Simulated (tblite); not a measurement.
## Geometry relaxation, with input and output: C$_{3}$H$_{12}$FPSi$_{3}$ (part 1 of 3)

System: C$_{3}$H$_{12}$FPSi$_{3}$.
Method: GFN2-xTB geometry optimisation, gas phase (tblite 0.8.0).

It belongs to a series of runs on one base structure; here: constitutional isomer.

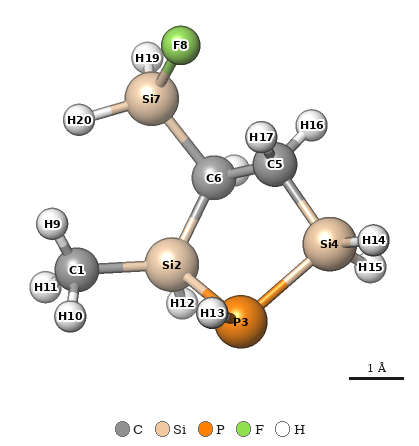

**Figure 1.** The starting structure (ball-and-stick view, seen at a tilt; atoms are numbered from 1 in the order of the input). Bond lengths as drawn: C–C 1.46 Å, C–H 1.08 to 1.13 Å, C–Si 1.80 to 1.89 Å, F–Si 1.70 Å, H–P 1.46 Å, H–Si 1.44 to 1.50 Å and P–Si 2.21 to 2.22 Å.

Summary:

```csv
quantity,value
outcome,converged
total energy,−681.3101 eV
hardware,"1 CPU thread, shared host"
wall time,2.8 s
peak memory,0.18 GiB
```

Input file:
```
{"job": {"kind": "relax", "xc": "GFN2-xTB", "basis": "xTB"}, "charge": 0, "multiplicity": 1}
C     -1.178200    -2.137200    -0.750400
Si    -0.967300    -0.744900     0.401200
P     -2.239000     0.984200    -0.107800
Si    -0.719200     2.389600     0.703200
C      0.777000     1.411900     0.301600
C      0.664400    -0.014200     0.612200
Si     2.042100    -0.847200    -0.373200
F      2.808100     0.260000    -1.404700
H     -0.429800    -2.280600    -1.522600
H     -2.159700    -1.975500    -1.291800
H     -1.349500    -3.080200    -0.171000
H     -1.445900    -1.195800     1.743900
H     -2.324300     1.122300    -1.556200
H     -0.841500     3.653100     0.013700
H     -0.915600     2.504600     2.156400
H      1.600300     1.828000     0.944900
H      1.102000     1.650700    -0.749000
H      0.990900    -0.146400     1.682900
H      3.013300    -1.446500     0.579300
H      1.566800    -1.925300    -1.215500
```

The first line tells a small driver script what to run in tblite; the rest is the geometry in Å.

Launch command:
```bash
OMP_NUM_THREADS=1 python <driver script> task.json out
```

The program's output:
```
step      E/eV     max force
  0    -679.95597    3.547
  1    -680.50101    1.328
  2    -680.67586    1.003
  3    -680.78284    0.909
  4    -680.88422    0.802
  5    -680.95453    0.602
  6    -680.98894    0.400
  7    -681.01327    0.371
  8    -681.02981    0.283
  9    -681.04407    0.277
 10    -681.05565    0.196
 11    -681.06370    0.176
 12    -681.06878    0.164
 13    -681.07279    0.151
 14    -681.07612    0.114
 15    -681.07891    0.143
 16    -681.08159    0.128
 17    -681.08391    0.105
 18    -681.08571    0.106
 19    -681.08730    0.095
 20    -681.08904    0.111
 21    -681.09096    0.099
 22    -681.09275    0.094
 23    -681.09418    0.084
 24    -681.09540    0.080
 25    -681.09663    0.093
 26    -681.09788    0.088
 27    -681.09912    0.085
 28    -681.10045    0.106
 29    -681.10197    0.101
 30    -681.10353    0.107
 31    -681.10487    0.098
 32    -681.10599    0.106
 33    -681.10723    0.127
 34    -681.10893    0.112
 35    -681.11108    0.164
 36    -681.11311    0.145
 37    -681.11464    0.106
 38    -681.11595    0.111
 39    -681.11747    0.111
 40    -681.11951    0.163
 41    -681.12209    0.153
 42    -681.12505    0.195
 43    -681.12832    0.209
 44    -681.12977    0.252
 45    -681.13406    0.152
 46    -681.13612    0.124
 47    -681.13897    0.088
 48    -681.14024    0.101
 49    -681.14405    0.133
 50    -681.14661    0.132
 51    -681.14883    0.136
 52    -681.15070    0.122
 53    -681.15285    0.135
 54    -681.15752    0.159
 55    -681.16055    0.168
 56    -681.16483    0.136
 57    -681.16752    0.100
 58    -681.16916    0.153
 59    -681.17160    0.100
 60    -681.17394    0.102
 61    -681.17653    0.090
 62    -681.17739    0.078
 63    -681.17841    0.072
 64    -681.17932    0.077
 65    -681.18053    0.084
 66    -681.18168    0.080
 67    -681.18258    0.057
 68    -681.18320    0.059
 69    -681.18382    0.078
 70    -681.18466    0.089
 71    -681.18617    0.078
 72    -681.18762    0.090
 73    -681.18903    0.086
 74    -681.19023    0.063
 75    -681.19130    0.069
 76    -681.19246    0.071
 77    -681.19404    0.107
 78    -681.19601    0.102
 79    -681.19792    0.110
 80    -681.19973    0.084
 81    -681.20129    0.108
 82    -681.20377    0.114
 83    -681.20657    0.129
 84    -681.20968    0.102
 85    -681.21127    0.126
 86    -681.21373    0.106
 87    -681.21581    0.119
 88    -681.22121    0.147
 89    -681.22602    0.213
 90    -681.23095    0.198
 91    -681.23582    0.192
 92    -681.23988    0.150
 93    -681.24314    0.137
 94    -681.24639    0.168
 95    -681.25225    0.121
 96    -681.25883    0.153
 97    -681.26669    0.219
 98    -681.26952    0.233
 99    -681.27364    0.307
100    -681.27743    0.165
101    -681.28001    0.099
102    -681.28206    0.096
103    -681.28392    0.123
104    -681.28621    0.113
105    -681.28872    0.102
106    -681.29034    0.093
107    -681.29175    0.103
108    -681.29374    0.100
109    -681.29601    0.111
110    -681.29855    0.154
111    -681.30052    0.130
112    -681.30151    0.079
113    -681.30234    0.076
114    -681.30290    0.062
115    -681.30380    0.049
116    -681.30452    0.066
117    -681.30548    0.055
118    -681.30615    0.057
119    -681.30664    0.043
120    -681.30699    0.039
121    -681.30728    0.034
122    -681.30753    0.031
123    -681.30778    0.034
124    -681.30806    0.047
125    -681.30839    0.052
126    -681.30873    0.043
127    -681.30902    0.036
128    -681.30925    0.034
129    -681.30941    0.028
130    -681.30954    0.022
131    -681.30964    0.018
132    -681.30974    0.022
133    -681.30983    0.030
134    -681.30994    0.031
135    -681.31002    0.020
136    -681.31008    0.013
137    -681.31012    0.010
```

Trajectory as extended XYZ (Å, eV, eV/Å), 24 of the 138 frames kept, from step=0 to step=137:
```
20
Properties=species:S:1:pos:R:3:forces:R:3 step=0 energy=-679.95597
C    -1.1782   -2.1372   -0.7504   -1.9550  -1.9840  -1.2890
Si   -0.9673   -0.7449    0.4012   -2.2590   0.1180   0.9270
P    -2.2390    0.9842   -0.1078   -1.4800   0.3010  -0.7330
Si   -0.7192    2.3896    0.7032   -1.5690   0.6010   0.0290
C     0.7770    1.4119    0.3016    2.3760   2.3810  -0.2310
C     0.6644   -0.0142    0.6122    3.2500  -0.8880   1.1080
Si    2.0421   -0.8472   -0.3732    1.3950  -0.0570  -0.5230
F     2.8081    0.2600   -1.4047   -0.7770  -1.3050   1.1510
H    -0.4298   -2.2806   -1.5226   -0.1050  -0.1110   0.2340
H    -2.1597   -1.9755   -1.2918    1.0060  -0.2290   0.4580
H    -1.3495   -3.0802   -0.1710    0.4540   0.7220  -0.6890
H    -1.4459   -1.1958    1.7439    0.0470   0.1250  -0.1910
H    -2.3243    1.1223   -1.5562    0.6060  -0.1250   1.2500
H    -0.8415    3.6531    0.0137    0.0830   0.3370  -0.0630
H    -0.9156    2.5046    2.1564   -0.0510  -0.0050  -0.1200
H     1.6003    1.8280    0.9449   -0.2410  -0.1530  -0.6740
H     1.1020    1.6507   -0.7490   -0.4020  -0.3220   0.7840
H     0.9909   -0.1464    1.6829   -0.5030   0.0450  -0.6820
H     3.0133   -1.4465    0.5793   -0.0780   0.4310  -0.4390
H     1.5668   -1.9253   -1.2155    0.2030   0.1200  -0.3060
20
Properties=species:S:1:pos:R:3:forces:R:3 step=6 energy=-680.98894
C    -1.2608   -2.1742   -0.7831   -0.0950  -0.0200  -0.0310
Si   -1.0369   -0.7044    0.4083   -0.1110  -0.0050   0.0710
P    -2.4413    1.0124   -0.0729    0.3420  -0.0780   0.0910
Si   -0.8242    2.3954    0.6656    0.2330   0.0390   0.0590
C     0.8454    1.4970    0.3391   -0.0320   0.0180  -0.0980
C     0.7696   -0.0151    0.6119   -0.2960   0.0060   0.1170
Si    2.1118   -0.9340   -0.3690   -0.1310   0.1620   0.1430
F     2.7898    0.1621   -1.3410    0.1290  -0.1560   0.0210
H    -0.4552   -2.2984   -1.4987   -0.1050   0.1370  -0.0210
H    -2.1871   -2.0294   -1.3372    0.0900  -0.1900   0.0540
H    -1.3210   -3.1068   -0.2253   -0.1140   0.1470  -0.0580
H    -1.4635   -1.1812    1.7544    0.0410   0.1090  -0.1640
H    -2.2023    1.1097   -1.4454    0.1550  -0.0110   0.2700
H    -0.8398    3.7128    0.0066   -0.0430  -0.1520   0.0870
H    -0.9455    2.5075    2.1320   -0.1520   0.0500  -0.1540
H     1.6854    1.9129    0.9164   -0.3400   0.0360  -0.2080
H     1.0869    1.6500   -0.7166    0.0180   0.1060   0.0720
H     0.9747   -0.1546    1.6806   -0.0090  -0.0300  -0.0940
H     3.1036   -1.4244    0.5608    0.2930  -0.0600  -0.0270
H     1.6052   -1.9266   -1.2895    0.1270  -0.1090  -0.1310
20
Properties=species:S:1:pos:R:3:forces:R:3 step=12 energy=-681.06878
C    -1.2855   -2.1711   -0.7919   -0.0400  -0.0030  -0.0170
Si   -1.0588   -0.7105    0.4045    0.1270   0.0080   0.0510
P    -2.4145    1.0180   -0.0274   -0.0980  -0.0280   0.0260
Si   -0.8117    2.4014    0.6702    0.0200   0.0350   0.0620
C     0.8294    1.4952    0.3202    0.0260  -0.0490  -0.0390
C     0.7512   -0.0176    0.6077   -0.0560  -0.0110  -0.0080
Si    2.1107   -0.9529   -0.3413   -0.0100   0.0580  -0.0210
F     2.8244    0.1091   -1.3207    0.1200   0.0970  -0.0560
H    -0.4776   -2.2635   -1.5061   -0.0140   0.0190  -0.0370
H    -2.2088   -2.0763   -1.3506   -0.0800   0.0370  -0.0110
H    -1.3402   -3.0974   -0.2321    0.0360  -0.0210   0.0120
H    -1.4686   -1.1620    1.7468   -0.0210  -0.0390   0.0630
H    -2.1290    1.1049   -1.3719    0.0680   0.0230  -0.0790
H    -0.8521    3.7054    0.0155   -0.0220   0.0470  -0.0400
H    -0.9950    2.5276    2.1146   -0.0410   0.0650   0.1060
H     1.6450    1.9456    0.8893   -0.0200  -0.0630   0.0350
H     1.0866    1.6700   -0.7259   -0.0480  -0.0580  -0.0660
H     0.9595   -0.1578    1.6753   -0.0480   0.0470  -0.0550
H     3.1703   -1.4221    0.5293    0.0890  -0.0480   0.0620
H     1.6595   -1.9350   -1.3085    0.0120  -0.1180   0.0110
20
Properties=species:S:1:pos:R:3:forces:R:3 step=18 energy=-681.08571
C    -1.3027   -2.1667   -0.7965    0.0150   0.0020   0.0050
Si   -1.0609   -0.7193    0.4147    0.0340   0.0110  -0.0340
P    -2.4132    1.0133   -0.0215   -0.0040   0.0520   0.0000
Si   -0.8162    2.4111    0.6903   -0.0450  -0.0370  -0.0160
C     0.8168    1.4903    0.3057   -0.0210  -0.0460   0.0240
C     0.7471   -0.0224    0.5924    0.0160  -0.0430  -0.0180
Si    2.1340   -0.9484   -0.3470   -0.0160  -0.0330   0.0370
F     2.8674    0.1138   -1.3192   -0.0090  -0.0190   0.0320
H    -0.5011   -2.2460   -1.5205   -0.0150   0.0270  -0.0410
H    -2.2337   -2.0749   -1.3451   -0.0390   0.0280   0.0430
H    -1.3343   -3.0959   -0.2399   -0.0050  -0.0370  -0.0190
H    -1.4710   -1.1709    1.7599    0.0120  -0.0280   0.0120
H    -2.0871    1.1113   -1.3597    0.0220   0.0040  -0.0160
H    -0.8628    3.7084    0.0109   -0.0080  -0.0320   0.0220
H    -1.0184    2.5604    2.1373    0.0320   0.0290  -0.0380
H     1.6319    1.9276    0.8837    0.0520   0.0100  -0.0520
H     1.0666    1.6558   -0.7449   -0.0580   0.0400   0.0130
H     0.9444   -0.1446    1.6627    0.0420  -0.0310  -0.0130
H     3.1996   -1.4265    0.5272   -0.0540   0.0490  -0.0160
H     1.6885   -1.9657   -1.2936    0.0490   0.0560   0.0750
20
Properties=species:S:1:pos:R:3:forces:R:3 step=24 energy=-681.09540
C    -1.3129   -2.1639   -0.8003   -0.0120   0.0170  -0.0080
Si   -1.0596   -0.7241    0.4175   -0.0540  -0.0260  -0.0150
P    -2.4155    1.0142   -0.0277    0.0630  -0.0490  -0.0100
Si   -0.8229    2.4035    0.7005   -0.0070   0.0230   0.0140
C     0.8049    1.4796    0.3037    0.0010   0.0530  -0.0200
C     0.7445   -0.0322    0.5846    0.0370   0.0270   0.0270
Si    2.1449   -0.9431   -0.3371    0.0400  -0.0590  -0.0070
F     2.8913    0.1131   -1.3040   -0.0350   0.0110   0.0060
H    -0.5325   -2.2219   -1.5508   -0.0450   0.0150  -0.0160
H    -2.2634   -2.0599   -1.3135   -0.0060  -0.0150   0.0080
H    -1.3283   -3.1060   -0.2620    0.0220   0.0230  -0.0310
H    -1.4613   -1.1882    1.7628    0.0090   0.0030  -0.0140
H    -2.0509    1.1193   -1.3586   -0.0130  -0.0080   0.0200
H    -0.8736    3.6960    0.0156    0.0060   0.0010  -0.0200
H    -1.0168    2.5973    2.1399    0.0150  -0.0230   0.0230
H     1.6421    1.9141    0.8511    0.0140   0.0340  -0.0010
H     1.0190    1.6592   -0.7519   -0.0080  -0.0370  -0.0470
H     0.9562   -0.1557    1.6508   -0.0080  -0.0160   0.0610
H     3.2080   -1.4108    0.5394   -0.0010   0.0370   0.0600
H     1.7218   -1.9799   -1.2629   -0.0180  -0.0120  -0.0310
20
Properties=species:S:1:pos:R:3:forces:R:3 step=30 energy=-681.10353
C    -1.3302   -2.1552   -0.8128   -0.0040  -0.0180  -0.0330
Si   -1.0494   -0.7338    0.4172    0.0260  -0.0120   0.0340
P    -2.3953    1.0021   -0.0282   -0.0890   0.0130   0.0200
Si   -0.8250    2.4046    0.7142    0.1050  -0.0160  -0.0090
C     0.8004    1.4782    0.2956    0.0240  -0.0360  -0.0040
C     0.7546   -0.0355    0.5930   -0.0290   0.0190   0.0190
Si    2.1589   -0.9560   -0.3211   -0.0370   0.0890   0.0300
F     2.8887    0.1137   -1.2865   -0.0070  -0.0200  -0.0150
H    -0.5833   -2.1863   -1.5973   -0.0070   0.0230  -0.0410
H    -2.3032   -2.0566   -1.2837   -0.0040  -0.0040   0.0120
H    -1.3087   -3.1090   -0.2971    0.0250   0.0070  -0.0040
H    -1.4505   -1.2043    1.7604    0.0020   0.0000  -0.0180
H    -2.0230    1.1191   -1.3543    0.0020  -0.0130   0.0020
H    -0.8810    3.6859    0.0083    0.0020   0.0100   0.0000
H    -1.0052    2.6128    2.1539    0.0030  -0.0360  -0.0040
H     1.6545    1.9268    0.8085   -0.0410  -0.0220  -0.0400
H     0.9732    1.6388   -0.7733    0.0240  -0.0430   0.0420
H     0.9603   -0.1643    1.6623   -0.0100   0.0780  -0.0200
H     3.2155   -1.3748    0.5880    0.0060  -0.0180   0.0050
H     1.7436   -1.9955   -1.2501    0.0070   0.0010   0.0270
20
Properties=species:S:1:pos:R:3:forces:R:3 step=36 energy=-681.11311
C    -1.3453   -2.1427   -0.8416    0.0140   0.0420   0.0270
Si   -1.0461   -0.7459    0.4177    0.0500   0.0500   0.0010
P    -2.3928    0.9978   -0.0144    0.0570   0.0310   0.0270
Si   -0.8054    2.3991    0.7206   -0.1400  -0.0020  -0.0360
C     0.7991    1.4651    0.2765   -0.0150   0.0130  -0.0440
C     0.7527   -0.0345    0.6135   -0.0100  -0.0130  -0.0030
Si    2.1675   -0.9462   -0.2846    0.0020  -0.0370   0.0130
F     2.8799    0.1079   -1.2796    0.0130  -0.0070   0.0160
H    -0.6566   -2.1270   -1.6801   -0.0090   0.0310   0.0270
H    -2.3529   -2.0580   -1.2379    0.0110  -0.0280   0.0030
H    -1.2609   -3.1068   -0.3515    0.0350   0.0050  -0.0460
H    -1.4371   -1.2308    1.7546   -0.0220  -0.0390   0.0230
H    -1.9981    1.1068   -1.3359   -0.0430  -0.0010   0.0050
H    -0.8823    3.6745    0.0044    0.0200   0.0070   0.0310
H    -0.9812    2.5999    2.1628    0.0300  -0.0230  -0.0280
H     1.6667    1.9310    0.7441    0.0380  -0.0310   0.0200
H     0.9397    1.5827   -0.7990    0.0130   0.0530  -0.0770
H     0.9563   -0.1220    1.6856   -0.0450  -0.0310   0.0210
H     3.2177   -1.3370    0.6450    0.0250  -0.0040  -0.0230
H     1.7739   -2.0031   -1.2032   -0.0230  -0.0140   0.0440
20
Properties=species:S:1:pos:R:3:forces:R:3 step=42 energy=-681.12505
C    -1.3505   -2.1121   -0.8619    0.0160  -0.0750  -0.0570
Si   -1.0338   -0.7482    0.4303   -0.1700  -0.0600  -0.0740
P    -2.3948    0.9927    0.0103   -0.0120  -0.0410  -0.0270
Si   -0.8057    2.3940    0.7043    0.0740   0.0310   0.0210
C     0.7944    1.4611    0.2341    0.0290  -0.0080   0.0370
C     0.7483   -0.0243    0.6305   -0.0070  -0.0460  -0.0570
Si    2.1742   -0.9450   -0.2350    0.0460  -0.0840  -0.0090
F     2.8734    0.0891   -1.2607    0.0110  -0.0210   0.0250
H    -0.7298   -2.0340   -1.7506   -0.0110   0.0850   0.0610
H    -2.3891   -2.0752   -1.1844    0.0690   0.0180   0.0400
H    -1.1796   -3.0943   -0.4308    0.0310   0.0500   0.0030
H    -1.4351   -1.2790    1.7487    0.0100  -0.0030   0.0020
H    -2.0131    1.0922   -1.3160   -0.0630  -0.0070   0.0020
H    -0.8712    3.6819    0.0173   -0.0160   0.0470  -0.0070
H    -0.9354    2.5592    2.1538    0.0100   0.0110   0.0210
H     1.6806    1.9132    0.6799   -0.0060   0.1030  -0.0070
H     0.9209    1.5539   -0.8493   -0.0260  -0.0150   0.0640
H     0.9215   -0.0820    1.7120    0.0390   0.0400  -0.0680
H     3.2400   -1.3068    0.6884    0.0070   0.0090  -0.0010
H     1.7798   -2.0257   -1.1239   -0.0300  -0.0320   0.0330
20
Properties=species:S:1:pos:R:3:forces:R:3 step=48 energy=-681.14024
C    -1.3510   -2.0852   -0.8923    0.0050   0.0250   0.0100
Si   -1.0464   -0.7605    0.4333    0.0390   0.0430   0.0630
P    -2.3991    0.9884    0.0391   -0.0780   0.0270   0.0030
Si   -0.7936    2.3960    0.6914    0.0940  -0.0010   0.0320
C     0.7924    1.4514    0.1938   -0.0340   0.0220  -0.0060
C     0.7376   -0.0261    0.6281    0.0510   0.0870   0.0110
Si    2.1887   -0.9671   -0.1758   -0.0260   0.0240  -0.0170
F     2.8748    0.0522   -1.2259    0.0120  -0.0640  -0.0150
H    -0.8198   -1.8893   -1.8172    0.0130   0.0010  -0.0170
H    -2.4139   -2.1018   -1.1142    0.0120  -0.0660  -0.0440
H    -1.0666   -3.0683   -0.5334    0.0270   0.0120  -0.0360
H    -1.4309   -1.3388    1.7394    0.0170   0.0440  -0.0370
H    -2.0568    1.0730   -1.2981   -0.0430   0.0020  -0.0060
H    -0.8657    3.7030    0.0352   -0.0270  -0.0300   0.0100
H    -0.8766    2.5204    2.1495   -0.0120   0.0450   0.0130
H     1.6909    1.9235    0.5991   -0.0680  -0.0270   0.0030
H     0.8864    1.5186   -0.8934   -0.0050  -0.0360   0.0130
H     0.8913   -0.0317    1.7129    0.0490  -0.0450  -0.0080
H     3.2773   -1.2697    0.7429   -0.0430  -0.0110   0.0150
H     1.7757   -2.0774   -1.0174    0.0180  -0.0510   0.0120
20
Properties=species:S:1:pos:R:3:forces:R:3 step=54 energy=-681.15752
C    -1.3388   -2.0492   -0.9206    0.0530  -0.0470  -0.0770
Si   -1.0529   -0.7419    0.4344    0.0970  -0.1150   0.0160
P    -2.4235    1.0008    0.0741    0.0210   0.0310   0.0950
Si   -0.7831    2.3978    0.6958   -0.0880  -0.0290  -0.0250
C     0.7836    1.4497    0.1630    0.0240  -0.0550   0.0250
C     0.7426   -0.0147    0.6309   -0.0810  -0.0700   0.0160
Si    2.1864   -0.9946   -0.1407   -0.0460   0.0590  -0.0010
F     2.8867   -0.0227   -1.2240   -0.0120  -0.0430  -0.0540
H    -0.8808   -1.7684   -1.8681   -0.0590  -0.0250   0.0830
H    -2.4095   -2.1618   -1.0874    0.1310   0.0080  -0.0010
H    -0.9440   -3.0228   -0.6336   -0.0260   0.1560  -0.0110
H    -1.4183   -1.3558    1.7275    0.0010   0.0430  -0.0110
H    -2.1365    1.0640   -1.2766   -0.0010   0.0510  -0.0060
H    -0.8788    3.7083    0.0552   -0.0110   0.0110  -0.0210
H    -0.8337    2.5235    2.1567   -0.0100   0.0190  -0.0140
H     1.6819    1.9374    0.5400    0.0620   0.0040   0.0150
H     0.8579    1.4774   -0.9258   -0.0220   0.0430  -0.0290
H     0.9083   -0.0130    1.7154   -0.0440   0.0170  -0.0390
H     3.2668   -1.2507    0.7980    0.0060  -0.0300   0.0500
H     1.7805   -2.1528   -0.9174    0.0050  -0.0300  -0.0120
20
Properties=species:S:1:pos:R:3:forces:R:3 step=60 energy=-681.17394
C    -1.2994   -2.0051   -0.9618    0.0270   0.0590   0.0400
Si   -1.0516   -0.7426    0.4363   -0.0410   0.0760  -0.0550
P    -2.4479    1.0010    0.1444    0.0260  -0.0180   0.0460
Si   -0.7859    2.3987    0.6829    0.0280  -0.0060   0.0070
C     0.7771    1.4443    0.1304    0.0390   0.0210  -0.0210
C     0.7334   -0.0107    0.6283    0.0230   0.0100  -0.0400
Si    2.1734   -1.0270   -0.1036    0.0170  -0.0370   0.0610
F     2.8855   -0.1432   -1.2512   -0.0470  -0.0020  -0.0210
H    -0.9356   -1.6312   -1.9129    0.0180  -0.0120  -0.0400
H    -2.3539   -2.2339   -1.0741   -0.0150   0.0210  -0.0030
H    -0.7826   -2.9287   -0.7366    0.0470  -0.0750  -0.0190
H    -1.4138   -1.3587    1.7219   -0.0090  -0.0560   0.0520
H    -2.2587    1.0784   -1.2233    0.0230   0.0310   0.0200
H    -0.8934    3.7242    0.0736   -0.0110  -0.0350  -0.0530
H    -0.7893    2.5187    2.1448   -0.0120   0.0220   0.0170
H     1.6828    1.9393    0.4868   -0.0090  -0.0360   0.0190
H     0.8411    1.4590   -0.9607   -0.0420   0.0020   0.0100
H     0.8932    0.0213    1.7122   -0.0300  -0.0050  -0.0110
H     3.2454   -1.2523    0.8585   -0.0240   0.0240  -0.0010
H     1.7751   -2.2409   -0.7989   -0.0080   0.0170  -0.0070
```

Hardware: one thread of Arm Neoverse N1. The machine was shared with other jobs.
